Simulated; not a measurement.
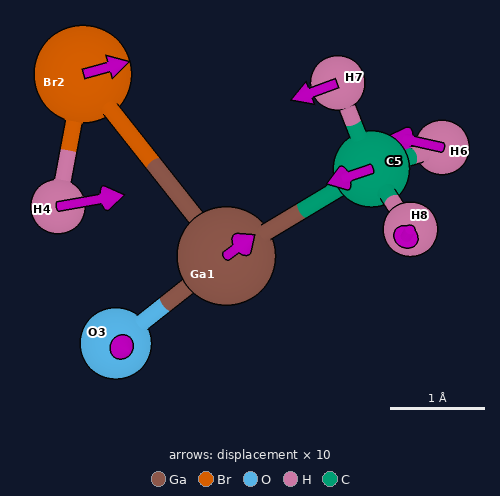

A constrained relaxation of CH4BrGaO. The starting structure is drawn; purple arrows show the displacements, magnified 10 times. The two geometries are superimposed by the best rigid fit.

A ball-and-stick model, seen at a tilt.

The reaction that was planned forms Br2–H4 and breaks Ga1–Br2, O3–H4 (atoms numbered from 1 in input order).

The calculation used an electronic-structure code, RKS PBE0-D4/def2-SVP. Set-up: held fixed: the distance between atoms 2 (Br) and 4 (H), the distance between atoms 1 (Ga) and 2 (Br), the distance between atoms 3 (O) and 4 (H), counting from 1; force threshold 0.04 eV/Å; at most 150 steps.

Describe the change and its energy.

After 3 geometry steps the energy has fallen by 10.1 kJ/mol. Largest force component left free by the constraints: 1.8 eV/Å at the start, 0.022 eV/Å at the end. The largest move after the best rigid fit is that of H4, 0.082 Å. Largest moves by element: H 0.082 Å, C 0.059 Å, Br 0.053 Å, Ga 0.051 Å, O 0.042 Å. Among the contacts that change: Ga1–C5 2.032 → 1.924 Å, Ga1–O3 1.645 → 1.674 Å, C5–H6 1.089 → 1.099 Å.

Run time: the PBE0-D4/def2-SVP run behind this (8 atoms in its input) took 5 s (wall time) on 8 threads of Arm Neoverse V2. Launch command: `dft run in.yaml --threads 8 --pin off --events-out ev --progress --plain --max-ram 19148MiB`. The host was shared with other jobs. The program was a development build.
